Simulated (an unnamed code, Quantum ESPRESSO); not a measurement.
# GaP, zinc blende or diamond type, strained in the (001) plane: the peak of the slowest decay at Γ at a withheld member of a series

How the rows were computed: Quantum ESPRESSO 7.5, PBE, GBRV ultrasoft. The cubic cell is relaxed first; each member is held at its strain in the plane while the axis along [001] relaxes. pwcond (ikind = 0) gives the complex bands along [001] at three points across. Fixed occupations. The series steps biaxial strain in the plane.

| biaxial strain in the plane | peak of the slowest decay at Γ (1/Å) |
| --- | --- |
| -4 % | 0.1310 |
| -3 % | 0.1240 |
| -2 % | 0.1170 |
| -1 % | 0.1090 |
| 0 % | 0.1010 |
| 1 % | 0.0930 |

**Question.** What is the peak of the slowest decay at Γ at 2 %?

**Worked estimate.** The rows at 0 % and 1 % give a slope of (0.0930 − (0.1010))/(1 − (0)) = −0.008, so a straight line gives 0.0850 1/Å. A parabola through these and the row at -1 % gives 0.0850 1/Å.

**The withheld run.** 0.0840 1/Å. The line misses by +0.0010 and the parabola by +0.0010 1/Å.

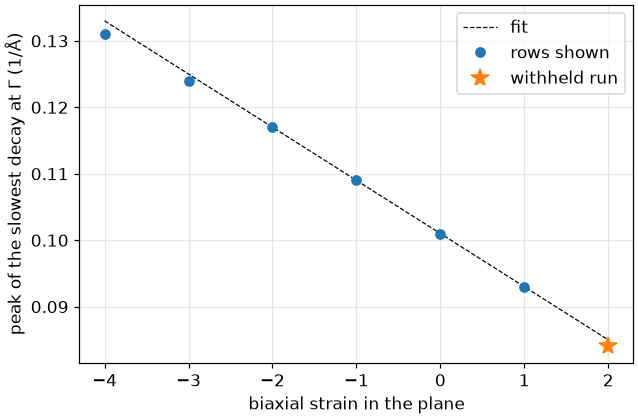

The rows shown, the fit and the withheld run.

Caveats: Atoms keep their symmetric sites, so polar or tilted distortions are left out; semilocal gaps and decay constants are too small; no spin-orbit coupling; three points across. Members without a usable value, or on the other side of zero field or charge, are not listed.

Measured cost of this study's runs, whether or not they are used above (PBE, GaP, 4 atoms), all on 4 MPI ranks of Intel Xeon Platinum 8375C at 2.90GHz (Ice Lake), shared host:

| program | run | k-mesh | cutoff | runs | wall time |
| --- | --- | --- | --- | --- | --- |
| Quantum ESPRESSO's pw.x | cell relaxation | 6×6×6 | 50 Ry | 7 | 38 to 77 s each |
| Quantum ESPRESSO's pw.x | SCF | 6×6×6 | 40 Ry | 9 | 12 to 13 s each |
| Quantum ESPRESSO's pwcond.x | complex bands | – | – | 9 | 1.8 to 3 min each |

Each time is that of one step. Some steps read the files of earlier runs, which need not all be listed here.
